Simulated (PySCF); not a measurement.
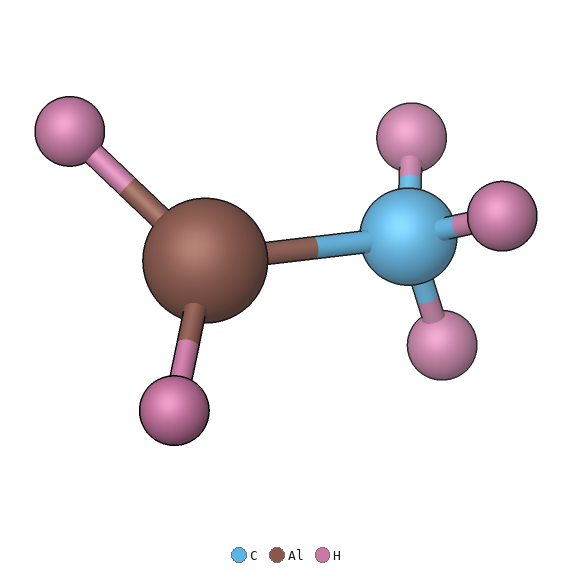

The computed structure is the end point of a PBE0-D3(BJ)/def2-SVP optimisation. No frequency run is at hand to confirm it as a minimum.

Draw it as a skeletal formula.

SMILES: [CH3][AlH2]

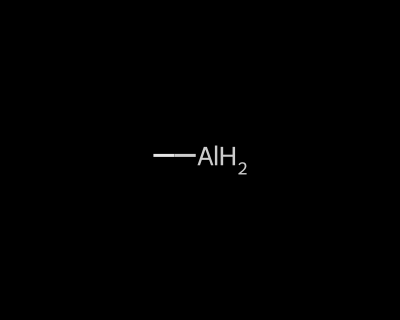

The PBE0-D3(BJ)/def2-SVP geometry optimisation behind this (7 atoms in its input) took 8.2 s on one thread (processor not recorded).
